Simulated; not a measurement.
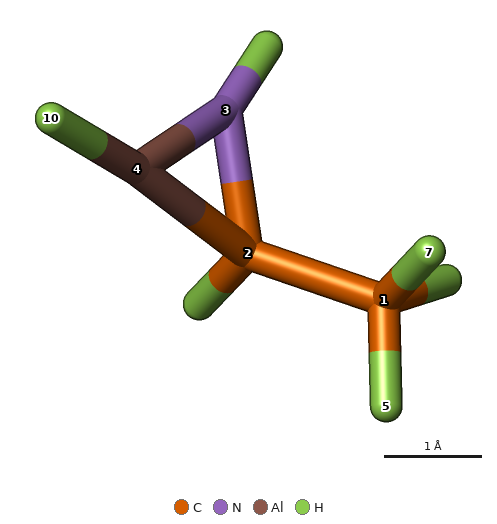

Figure 1. The input geometry (stick view, seen at a tilt; atoms are numbered from 1 in the order of the input). Sticks mark near contacts.

C2H6AlN: molecular dynamics (part 1 of 5)

System: C2H6AlN, SMILES C[CH]1[NH][AlH]1.
Method: RKS LDA/6-31G.

It belongs to a series of runs on one base structure; here: dynamics from the start. Figures and captions count atoms from 1; the log counts them from 0 in places.

The program's output:
```
Engine: dft, aarch64-unknown-linux-gnu
Functional definition: SPW92
  exchange = slater_x
  correlation = pw_c
770 factors; integrals over basis functions are off by at most 1.7e-4 eV
mean field evaluation 1: about -10178.1062 eV, gradient 7.9e1 eV
mean field evaluation 2: about -10061.1326 eV, gradient 1.8e2 eV
mean field evaluation 4: about -10191.8773 eV, gradient 2.9e1 eV
mean field evaluation 8: about -10193.9520 eV, gradient 2.7e-1 eV
mean field evaluation 16: about -10193.9394 eV, gradient 3.1e-5 eV
mean field -10193.93940992 eV, -374.6203636141 hartree, gradient 3.1e-5 eV, S^2 0.000000; 0 other end points of the search recorded, 0 dependent functions left out
the calculation of the forces begins
reference -10193.93944774 eV, -374.6203650042 hartree; 19, 19 occupied and 33, 33 virtual orbitals, 770 factors
md step     0: t =     0.00 fs  T =   360.0 K  F+E_penalty+E_count = -10193.93940992 eV  E_kin = 0.465336 eV  (25 SCF iters)
these checks for a lower state are left out or cut short: starts, cluster_reference, orbital_swaps, neighbouring_geometries, increment
770 factors; integrals over basis functions are off by at most 1.8e-4 eV
mean field -10193.93895636 eV, -374.6203469463 hartree, gradient 2.0e-5 eV, S^2 0.000000; 0 other end points of the search recorded, 0 dependent functions left out
the calculation of the forces begins
reference -10193.93899420 eV, -374.6203483369 hartree; 19, 19 occupied and 33, 33 virtual orbitals, 770 factors
md step     1: t =     0.25 fs  T =   334.9 K  F+E_penalty+E_count = -10193.93895636 eV  E_kin = 0.432949 eV  (22 SCF iters)
[... from here on the SCF iterations and repeated set-up lines of each step are left out, up to the last step ...]
md step     2: t =     0.50 fs  T =   329.7 K  F+E_penalty+E_count = -10193.93786901 eV  E_kin = 0.426107 eV  (22 SCF iters)
md step     3: t =     0.75 fs  T =   321.6 K  F+E_penalty+E_count = -10193.93615540 eV  E_kin = 0.415666 eV  (22 SCF iters)
md step     4: t =     1.00 fs  T =   317.5 K  F+E_penalty+E_count = -10193.93387373 eV  E_kin = 0.410415 eV  (22 SCF iters)
md step     5: t =     1.25 fs  T =   326.4 K  F+E_penalty+E_count = -10193.93106092 eV  E_kin = 0.421881 eV  (22 SCF iters)
md step     6: t =     1.50 fs  T =   317.7 K  F+E_penalty+E_count = -10193.92779653 eV  E_kin = 0.410623 eV  (22 SCF iters)
md step     7: t =     1.75 fs  T =   328.5 K  F+E_penalty+E_count = -10193.92412437 eV  E_kin = 0.424558 eV  (22 SCF iters)
md step     8: t =     2.00 fs  T =   316.3 K  F+E_penalty+E_count = -10193.91995024 eV  E_kin = 0.408819 eV  (22 SCF iters)
md step     9: t =     2.25 fs  T =   300.1 K  F+E_penalty+E_count = -10193.91529177 eV  E_kin = 0.387863 eV  (22 SCF iters)
md step    10: t =     2.50 fs  T =   289.5 K  F+E_penalty+E_count = -10193.91034819 eV  E_kin = 0.374261 eV  (19 SCF iters)
md step    11: t =     2.75 fs  T =   286.1 K  F+E_penalty+E_count = -10193.90516779 eV  E_kin = 0.369753 eV  (19 SCF iters)
md step    12: t =     3.00 fs  T =   284.5 K  F+E_penalty+E_count = -10193.89956366 eV  E_kin = 0.367711 eV  (22 SCF iters)
md step    13: t =     3.25 fs  T =   279.4 K  F+E_penalty+E_count = -10193.89364300 eV  E_kin = 0.361149 eV  (22 SCF iters)
md step    14: t =     3.50 fs  T =   264.6 K  F+E_penalty+E_count = -10193.88748130 eV  E_kin = 0.342037 eV  (22 SCF iters)
md step    15: t =     3.75 fs  T =   270.8 K  F+E_penalty+E_count = -10193.88105233 eV  E_kin = 0.350018 eV  (22 SCF iters)
md step    16: t =     4.00 fs  T =   273.3 K  F+E_penalty+E_count = -10193.87421005 eV  E_kin = 0.353234 eV  (19 SCF iters)
md step    17: t =     4.25 fs  T =   240.1 K  F+E_penalty+E_count = -10193.86732884 eV  E_kin = 0.310311 eV  (19 SCF iters)
md step    18: t =     4.50 fs  T =   250.0 K  F+E_penalty+E_count = -10193.86053724 eV  E_kin = 0.323160 eV  (19 SCF iters)
md step    19: t =     4.75 fs  T =   258.6 K  F+E_penalty+E_count = -10193.85340768 eV  E_kin = 0.334309 eV  (19 SCF iters)
md step    20: t =     5.00 fs  T =   274.9 K  F+E_penalty+E_count = -10193.84583599 eV  E_kin = 0.355395 eV  (22 SCF iters)
md step    21: t =     5.25 fs  T =   284.6 K  F+E_penalty+E_count = -10193.83782740 eV  E_kin = 0.367903 eV  (22 SCF iters)
md step    22: t =     5.50 fs  T =   297.4 K  F+E_penalty+E_count = -10193.82934485 eV  E_kin = 0.384476 eV  (22 SCF iters)
md step    23: t =     5.75 fs  T =   287.0 K  F+E_penalty+E_count = -10193.82049981 eV  E_kin = 0.370938 eV  (26 SCF iters)
md step    24: t =     6.00 fs  T =   264.9 K  F+E_penalty+E_count = -10193.81155194 eV  E_kin = 0.342365 eV  (22 SCF iters)
md step    25: t =     6.25 fs  T =   273.2 K  F+E_penalty+E_count = -10193.80229925 eV  E_kin = 0.353112 eV  (22 SCF iters)
md step    26: t =     6.50 fs  T =   288.5 K  F+E_penalty+E_count = -10193.79257636 eV  E_kin = 0.372965 eV  (19 SCF iters)
md step    27: t =     6.75 fs  T =   284.7 K  F+E_penalty+E_count = -10193.78257678 eV  E_kin = 0.368057 eV  (19 SCF iters)
md step    28: t =     7.00 fs  T =   295.7 K  F+E_penalty+E_count = -10193.77250380 eV  E_kin = 0.382278 eV  (19 SCF iters)
md step    29: t =     7.25 fs  T =   287.1 K  F+E_penalty+E_count = -10193.76232824 eV  E_kin = 0.371084 eV  (19 SCF iters)
md step    30: t =     7.50 fs  T =   273.0 K  F+E_penalty+E_count = -10193.75252043 eV  E_kin = 0.352937 eV  (19 SCF iters)
md step    31: t =     7.75 fs  T =   269.5 K  F+E_penalty+E_count = -10193.74327034 eV  E_kin = 0.348330 eV  (19 SCF iters)
md step    32: t =     8.00 fs  T =   255.5 K  F+E_penalty+E_count = -10193.73393707 eV  E_kin = 0.330276 eV  (19 SCF iters)
md step    33: t =     8.25 fs  T =   255.2 K  F+E_penalty+E_count = -10193.72460514 eV  E_kin = 0.329845 eV  (19 SCF iters)
md step    34: t =     8.50 fs  T =   260.2 K  F+E_penalty+E_count = -10193.71581582 eV  E_kin = 0.336340 eV  (19 SCF iters)
md step    35: t =     8.75 fs  T =   277.3 K  F+E_penalty+E_count = -10193.70725425 eV  E_kin = 0.358480 eV  (19 SCF iters)
md step    36: t =     9.00 fs  T =   287.1 K  F+E_penalty+E_count = -10193.69860146 eV  E_kin = 0.371054 eV  (19 SCF iters)
md step    37: t =     9.25 fs  T =   280.7 K  F+E_penalty+E_count = -10193.69036881 eV  E_kin = 0.362821 eV  (19 SCF iters)
md step    38: t =     9.50 fs  T =   260.8 K  F+E_penalty+E_count = -10193.68264042 eV  E_kin = 0.337118 eV  (19 SCF iters)
md step    39: t =     9.75 fs  T =   283.1 K  F+E_penalty+E_count = -10193.67488039 eV  E_kin = 0.365936 eV  (19 SCF iters)
md step    40: t =    10.00 fs  T =   286.0 K  F+E_penalty+E_count = -10193.66696515 eV  E_kin = 0.369738 eV  (19 SCF iters)
md step    41: t =    10.25 fs  T =   269.0 K  F+E_penalty+E_count = -10193.65944387 eV  E_kin = 0.347697 eV  (19 SCF iters)
md step    42: t =    10.50 fs  T =   276.0 K  F+E_penalty+E_count = -10193.65241089 eV  E_kin = 0.356708 eV  (19 SCF iters)
md step    43: t =    10.75 fs  T =   260.1 K  F+E_penalty+E_count = -10193.64598346 eV  E_kin = 0.336266 eV  (19 SCF iters)
md step    44: t =    11.00 fs  T =   250.7 K  F+E_penalty+E_count = -10193.64068598 eV  E_kin = 0.324096 eV  (19 SCF iters)
md step    45: t =    11.25 fs  T =   248.3 K  F+E_penalty+E_count = -10193.63627062 eV  E_kin = 0.320939 eV  (19 SCF iters)
md step    46: t =    11.50 fs  T =   231.5 K  F+E_penalty+E_count = -10193.63253334 eV  E_kin = 0.299247 eV  (19 SCF iters)
md step    47: t =    11.75 fs  T =   222.4 K  F+E_penalty+E_count = -10193.62931671 eV  E_kin = 0.287447 eV  (19 SCF iters)
md step    48: t =    12.00 fs  T =   226.9 K  F+E_penalty+E_count = -10193.62630843 eV  E_kin = 0.293269 eV  (19 SCF iters)
md step    49: t =    12.25 fs  T =   232.1 K  F+E_penalty+E_count = -10193.62350776 eV  E_kin = 0.300035 eV  (19 SCF iters)
md step    50: t =    12.50 fs  T =   242.1 K  F+E_penalty+E_count = -10193.62064838 eV  E_kin = 0.312895 eV  (19 SCF iters)
md step    51: t =    12.75 fs  T =   223.7 K  F+E_penalty+E_count = -10193.61759907 eV  E_kin = 0.289211 eV  (26 SCF iters)
md step    52: t =    13.00 fs  T =   227.0 K  F+E_penalty+E_count = -10193.61468647 eV  E_kin = 0.293420 eV  (19 SCF iters)
md step    53: t =    13.25 fs  T =   208.9 K  F+E_penalty+E_count = -10193.61219752 eV  E_kin = 0.270051 eV  (19 SCF iters)
md step    54: t =    13.50 fs  T =   221.3 K  F+E_penalty+E_count = -10193.61008533 eV  E_kin = 0.286092 eV  (19 SCF iters)
md step    55: t =    13.75 fs  T =   229.4 K  F+E_penalty+E_count = -10193.60793429 eV  E_kin = 0.296512 eV  (19 SCF iters)
md step    56: t =    14.00 fs  T =   218.7 K  F+E_penalty+E_count = -10193.60575156 eV  E_kin = 0.282707 eV  (19 SCF iters)
md step    57: t =    14.25 fs  T =   225.7 K  F+E_penalty+E_count = -10193.60379679 eV  E_kin = 0.291748 eV  (19 SCF iters)
md step    58: t =    14.50 fs  T =   222.9 K  F+E_penalty+E_count = -10193.60217061 eV  E_kin = 0.288086 eV  (19 SCF iters)
md step    59: t =    14.75 fs  T =   205.9 K  F+E_penalty+E_count = -10193.60095549 eV  E_kin = 0.266164 eV  (19 SCF iters)
md step    60: t =    15.00 fs  T =   204.3 K  F+E_penalty+E_count = -10193.60001708 eV  E_kin = 0.264035 eV  (19 SCF iters)
md step    61: t =    15.25 fs  T =   220.6 K  F+E_penalty+E_count = -10193.59975780 eV  E_kin = 0.285170 eV  (19 SCF iters)
md step    62: t =    15.50 fs  T =   225.1 K  F+E_penalty+E_count = -10193.60047075 eV  E_kin = 0.290944 eV  (19 SCF iters)
md step    63: t =    15.75 fs  T =   217.2 K  F+E_penalty+E_count = -10193.60159350 eV  E_kin = 0.280789 eV  (19 SCF iters)
md step    64: t =    16.00 fs  T =   201.4 K  F+E_penalty+E_count = -10193.60262792 eV  E_kin = 0.260318 eV  (19 SCF iters)
md step    65: t =    16.25 fs  T =   199.0 K  F+E_penalty+E_count = -10193.60359908 eV  E_kin = 0.257168 eV  (19 SCF iters)
md step    66: t =    16.50 fs  T =   211.6 K  F+E_penalty+E_count = -10193.60417079 eV  E_kin = 0.273513 eV  (19 SCF iters)
md step    67: t =    16.75 fs  T =   211.4 K  F+E_penalty+E_count = -10193.60422819 eV  E_kin = 0.273281 eV  (19 SCF iters)
md step    68: t =    17.00 fs  T =   229.3 K  F+E_penalty+E_count = -10193.60438264 eV  E_kin = 0.296442 eV  (19 SCF iters)
md step    69: t =    17.25 fs  T =   225.2 K  F+E_penalty+E_count = -10193.60446542 eV  E_kin = 0.291154 eV  (19 SCF iters)
md step    70: t =    17.50 fs  T =   207.4 K  F+E_penalty+E_count = -10193.60427744 eV  E_kin = 0.268115 eV  (19 SCF iters)
md step    71: t =    17.75 fs  T =   216.6 K  F+E_penalty+E_count = -10193.60390446 eV  E_kin = 0.279914 eV  (19 SCF iters)
md step    72: t =    18.00 fs  T =   215.6 K  F+E_penalty+E_count = -10193.60351377 eV  E_kin = 0.278674 eV  (19 SCF iters)
md step    73: t =    18.25 fs  T =   205.6 K  F+E_penalty+E_count = -10193.60340317 eV  E_kin = 0.265807 eV  (19 SCF iters)
md step    74: t =    18.50 fs  T =   214.4 K  F+E_penalty+E_count = -10193.60362514 eV  E_kin = 0.277119 eV  (19 SCF iters)
md step    75: t =    18.75 fs  T =   219.4 K  F+E_penalty+E_count = -10193.60391097 eV  E_kin = 0.283579 eV  (19 SCF iters)
md step    76: t =    19.00 fs  T =   234.3 K  F+E_penalty+E_count = -10193.60445853 eV  E_kin = 0.302805 eV  (19 SCF iters)
md step    77: t =    19.25 fs  T =   232.0 K  F+E_penalty+E_count = -10193.60534041 eV  E_kin = 0.299918 eV  (19 SCF iters)
md step    78: t =    19.50 fs  T =   234.1 K  F+E_penalty+E_count = -10193.60619305 eV  E_kin = 0.302629 eV  (19 SCF iters)
md step    79: t =    19.75 fs  T =   239.4 K  F+E_penalty+E_count = -10193.60764445 eV  E_kin = 0.309482 eV  (26 SCF iters)
md step    80: t =    20.00 fs  T =   243.8 K  F+E_penalty+E_count = -10193.60996153 eV  E_kin = 0.315182 eV  (19 SCF iters)
md step    81: t =    20.25 fs  T =   244.7 K  F+E_penalty+E_count = -10193.61260915 eV  E_kin = 0.316317 eV  (19 SCF iters)
md step    82: t =    20.50 fs  T =   243.7 K  F+E_penalty+E_count = -10193.61516752 eV  E_kin = 0.315055 eV  (19 SCF iters)
md step    83: t =    20.75 fs  T =   239.9 K  F+E_penalty+E_count = -10193.61764640 eV  E_kin = 0.310131 eV  (19 SCF iters)
md step    84: t =    21.00 fs  T =   233.3 K  F+E_penalty+E_count = -10193.62071710 eV  E_kin = 0.301524 eV  (19 SCF iters)
md step    85: t =    21.25 fs  T =   253.4 K  F+E_penalty+E_count = -10193.62410679 eV  E_kin = 0.327496 eV  (19 SCF iters)
md step    86: t =    21.50 fs  T =   263.1 K  F+E_penalty+E_count = -10193.62701067 eV  E_kin = 0.340084 eV  (19 SCF iters)
md step    87: t =    21.75 fs  T =   272.1 K  F+E_penalty+E_count = -10193.62936351 eV  E_kin = 0.351666 eV  (19 SCF iters)
md step    88: t =    22.00 fs  T =   287.2 K  F+E_penalty+E_count = -10193.63186336 eV  E_kin = 0.371283 eV  (19 SCF iters)
md step    89: t =    22.25 fs  T =   313.0 K  F+E_penalty+E_count = -10193.63479983 eV  E_kin = 0.404563 eV  (19 SCF iters)
md step    90: t =    22.50 fs  T =   288.3 K  F+E_penalty+E_count = -10193.63805639 eV  E_kin = 0.372709 eV  (22 SCF iters)
md step    91: t =    22.75 fs  T =   290.7 K  F+E_penalty+E_count = -10193.64126328 eV  E_kin = 0.375701 eV  (22 SCF iters)
md step    92: t =    23.00 fs  T =   294.1 K  F+E_penalty+E_count = -10193.64440386 eV  E_kin = 0.380100 eV  (22 SCF iters)
md step    93: t =    23.25 fs  T =   297.7 K  F+E_penalty+E_count = -10193.64804977 eV  E_kin = 0.384798 eV  (22 SCF iters)
md step    94: t =    23.50 fs  T =   283.7 K  F+E_penalty+E_count = -10193.65191506 eV  E_kin = 0.366739 eV  (19 SCF iters)
md step    95: t =    23.75 fs  T =   283.7 K  F+E_penalty+E_count = -10193.65573043 eV  E_kin = 0.366681 eV  (19 SCF iters)
md step    96: t =    24.00 fs  T =   295.8 K  F+E_penalty+E_count = -10193.65974387 eV  E_kin = 0.382303 eV  (19 SCF iters)
md step    97: t =    24.25 fs  T =   295.0 K  F+E_penalty+E_count = -10193.66375480 eV  E_kin = 0.381294 eV  (19 SCF iters)
md step    98: t =    24.50 fs  T =   295.7 K  F+E_penalty+E_count = -10193.66738392 eV  E_kin = 0.382257 eV  (22 SCF iters)
md step    99: t =    24.75 fs  T =   293.9 K  F+E_penalty+E_count = -10193.67066053 eV  E_kin = 0.379879 eV  (22 SCF iters)
md step   100: t =    25.00 fs  T =   281.3 K  F+E_penalty+E_count = -10193.67335053 eV  E_kin = 0.363625 eV  (22 SCF iters)
md step   101: t =    25.25 fs  T =   273.5 K  F+E_penalty+E_count = -10193.67536222 eV  E_kin = 0.353515 eV  (22 SCF iters)
md step   102: t =    25.50 fs  T =   270.5 K  F+E_penalty+E_count = -10193.67692789 eV  E_kin = 0.349598 eV  (22 SCF iters)
md step   103: t =    25.75 fs  T =   257.5 K  F+E_penalty+E_count = -10193.67804946 eV  E_kin = 0.332783 eV  (22 SCF iters)
md step   104: t =    26.00 fs  T =   254.0 K  F+E_penalty+E_count = -10193.67862657 eV  E_kin = 0.328281 eV  (22 SCF iters)
md step   105: t =    26.25 fs  T =   265.0 K  F+E_penalty+E_count = -10193.67877252 eV  E_kin = 0.342552 eV  (26 SCF iters)
md step   106: t =    26.50 fs  T =   245.4 K  F+E_penalty+E_count = -10193.67877123 eV  E_kin = 0.317228 eV  (22 SCF iters)
md step   107: t =    26.75 fs  T =   251.1 K  F+E_penalty+E_count = -10193.67855537 eV  E_kin = 0.324585 eV  (22 SCF iters)
md step   108: t =    27.00 fs  T =   254.1 K  F+E_penalty+E_count = -10193.67761973 eV  E_kin = 0.328433 eV  (22 SCF iters)
md step   109: t =    27.25 fs  T =   261.9 K  F+E_penalty+E_count = -10193.67595535 eV  E_kin = 0.338475 eV  (22 SCF iters)
md step   110: t =    27.50 fs  T =   254.3 K  F+E_penalty+E_count = -10193.67391399 eV  E_kin = 0.328673 eV  (22 SCF iters)
md step   111: t =    27.75 fs  T =   230.3 K  F+E_penalty+E_count = -10193.67161550 eV  E_kin = 0.297694 eV  (22 SCF iters)
md step   112: t =    28.00 fs  T =   222.8 K  F+E_penalty+E_count = -10193.66890053 eV  E_kin = 0.287971 eV  (22 SCF iters)
md step   113: t =    28.25 fs  T =   211.6 K  F+E_penalty+E_count = -10193.66607353 eV  E_kin = 0.273521 eV  (22 SCF iters)
md step   114: t =    28.50 fs  T =   194.0 K  F+E_penalty+E_count = -10193.66377693 eV  E_kin = 0.250725 eV  (19 SCF iters)
md step   115: t =    28.75 fs  T =   199.4 K  F+E_penalty+E_count = -10193.66193266 eV  E_kin = 0.257765 eV  (19 SCF iters)
md step   116: t =    29.00 fs  T =   193.7 K  F+E_penalty+E_count = -10193.65999003 eV  E_kin = 0.250394 eV  (19 SCF iters)
md step   117: t =    29.25 fs  T =   188.5 K  F+E_penalty+E_count = -10193.65810402 eV  E_kin = 0.243688 eV  (19 SCF iters)
md step   118: t =    29.50 fs  T =   198.4 K  F+E_penalty+E_count = -10193.65630867 eV  E_kin = 0.256471 eV  (19 SCF iters)
md step   119: t =    29.75 fs  T =   196.3 K  F+E_penalty+E_count = -10193.65501123 eV  E_kin = 0.253707 eV  (19 SCF iters)
md step   120: t =    30.00 fs  T =   204.1 K  F+E_penalty+E_count = -10193.65453154 eV  E_kin = 0.263837 eV  (19 SCF iters)
md step   121: t =    30.25 fs  T =   201.6 K  F+E_penalty+E_count = -10193.65455572 eV  E_kin = 0.260576 eV  (19 SCF iters)
md step   122: t =    30.50 fs  T =   203.2 K  F+E_penalty+E_count = -10193.65446139 eV  E_kin = 0.262594 eV  (19 SCF iters)
md step   123: t =    30.75 fs  T =   212.0 K  F+E_penalty+E_count = -10193.65405410 eV  E_kin = 0.274007 eV  (18 SCF iters)
md step   124: t =    31.00 fs  T =   226.7 K  F+E_penalty+E_count = -10193.65383954 eV  E_kin = 0.293026 eV  (22 SCF iters)
md step   125: t =    31.25 fs  T =   222.9 K  F+E_penalty+E_count = -10193.65363769 eV  E_kin = 0.288184 eV  (22 SCF iters)
md step   126: t =    31.50 fs  T =   227.8 K  F+E_penalty+E_count = -10193.65348600 eV  E_kin = 0.294419 eV  (22 SCF iters)
md step   127: t =    31.75 fs  T =   230.6 K  F+E_penalty+E_count = -10193.65361845 eV  E_kin = 0.298110 eV  (22 SCF iters)
md step   128: t =    32.00 fs  T =   226.2 K  F+E_penalty+E_count = -10193.65436246 eV  E_kin = 0.292396 eV  (21 SCF iters)
md step   129: t =    32.25 fs  T =   234.5 K  F+E_penalty+E_count = -10193.65576276 eV  E_kin = 0.303126 eV  (21 SCF iters)
md step   130: t =    32.50 fs  T =   248.8 K  F+E_penalty+E_count = -10193.65749062 eV  E_kin = 0.321643 eV  (21 SCF iters)
md step   131: t =    32.75 fs  T =   234.8 K  F+E_penalty+E_count = -10193.65917837 eV  E_kin = 0.303506 eV  (26 SCF iters)
md step   132: t =    33.00 fs  T =   241.6 K  F+E_penalty+E_count = -10193.66075877 eV  E_kin = 0.312302 eV  (21 SCF iters)
md step   133: t =    33.25 fs  T =   244.2 K  F+E_penalty+E_count = -10193.66228038 eV  E_kin = 0.315617 eV  (21 SCF iters)
md step   134: t =    33.50 fs  T =   261.0 K  F+E_penalty+E_count = -10193.66410235 eV  E_kin = 0.337325 eV  (21 SCF iters)
md step   135: t =    33.75 fs  T =   270.5 K  F+E_penalty+E_count = -10193.66624057 eV  E_kin = 0.349629 eV  (22 SCF iters)
md step   136: t =    34.00 fs  T =   273.3 K  F+E_penalty+E_count = -10193.66804351 eV  E_kin = 0.353203 eV  (21 SCF iters)
md step   137: t =    34.25 fs  T =   280.0 K  F+E_penalty+E_count = -10193.66937900 eV  E_kin = 0.361934 eV  (21 SCF iters)
md step   138: t =    34.50 fs  T =   294.1 K  F+E_penalty+E_count = -10193.67046787 eV  E_kin = 0.380196 eV  (22 SCF iters)
md step   139: t =    34.75 fs  T =   296.3 K  F+E_penalty+E_count = -10193.67150553 eV  E_kin = 0.382980 eV  (22 SCF iters)
md step   140: t =    35.00 fs  T =   292.1 K  F+E_penalty+E_count = -10193.67254808 eV  E_kin = 0.377530 eV  (22 SCF iters)
md step   141: t =    35.25 fs  T =   302.4 K  F+E_penalty+E_count = -10193.67369401 eV  E_kin = 0.390931 eV  (22 SCF iters)
md step   142: t =    35.50 fs  T =   326.8 K  F+E_penalty+E_count = -10193.67506356 eV  E_kin = 0.422419 eV  (22 SCF iters)
md step   143: t =    35.75 fs  T =   336.6 K  F+E_penalty+E_count = -10193.67655362 eV  E_kin = 0.435039 eV  (22 SCF iters)
md step   144: t =    36.00 fs  T =   331.1 K  F+E_penalty+E_count = -10193.67790106 eV  E_kin = 0.428019 eV  (22 SCF iters)
md step   145: t =    36.25 fs  T =   327.7 K  F+E_penalty+E_count = -10193.67910550 eV  E_kin = 0.423627 eV  (22 SCF iters)
md step   146: t =    36.50 fs  T =   325.1 K  F+E_penalty+E_count = -10193.68020456 eV  E_kin = 0.420236 eV  (22 SCF iters)
md step   147: t =    36.75 fs  T =   343.4 K  F+E_penalty+E_count = -10193.68130901 eV  E_kin = 0.443820 eV  (22 SCF iters)
md step   148: t =    37.00 fs  T =   355.9 K  F+E_penalty+E_count = -10193.68270942 eV  E_kin = 0.460007 eV  (22 SCF iters)
md step   149: t =    37.25 fs  T =   363.4 K  F+E_penalty+E_count = -10193.68467669 eV  E_kin = 0.469680 eV  (22 SCF iters)
md step   150: t =    37.50 fs  T =   366.9 K  F+E_penalty+E_count = -10193.68677238 eV  E_kin = 0.474225 eV  (22 SCF iters)
md step   151: t =    37.75 fs  T =   406.3 K  F+E_penalty+E_count = -10193.68896640 eV  E_kin = 0.525221 eV  (22 SCF iters)
md step   152: t =    38.00 fs  T =   438.0 K  F+E_penalty+E_count = -10193.69175486 eV  E_kin = 0.566123 eV  (22 SCF iters)
md step   153: t =    38.25 fs  T =   410.8 K  F+E_penalty+E_count = -10193.69525857 eV  E_kin = 0.530967 eV  (22 SCF iters)
md step   154: t =    38.50 fs  T =   431.3 K  F+E_penalty+E_count = -10193.69961809 eV  E_kin = 0.557534 eV  (22 SCF iters)
md step   155: t =    38.75 fs  T =   404.3 K  F+E_penalty+E_count = -10193.70476834 eV  E_kin = 0.522591 eV  (28 SCF iters)
md step   156: t =    39.00 fs  T =   424.6 K  F+E_penalty+E_count = -10193.71009169 eV  E_kin = 0.548801 eV  (22 SCF iters)
md step   157: t =    39.25 fs  T =   437.1 K  F+E_penalty+E_count = -10193.71500492 eV  E_kin = 0.564935 eV  (22 SCF iters)
md step   158: t =    39.50 fs  T =   462.3 K  F+E_penalty+E_count = -10193.71978333 eV  E_kin = 0.597631 eV  (23 SCF iters)
md step   159: t =    39.75 fs  T =   455.0 K  F+E_penalty+E_count = -10193.72442231 eV  E_kin = 0.588096 eV  (23 SCF iters)
```

Timing: the LDA/6-31G dynamics run behind this (10 atoms in its input) took 7.2 min of wall time on one thread of Arm Neoverse V2, with a peak memory of 0.097 GiB. The command was `dft run input.yaml --threads 1 --pin off --max-ram 2048MiB --backend cpu --events-out ev --progress --plain --runs-dir out`. The host was shared with other jobs. The program was a development build.
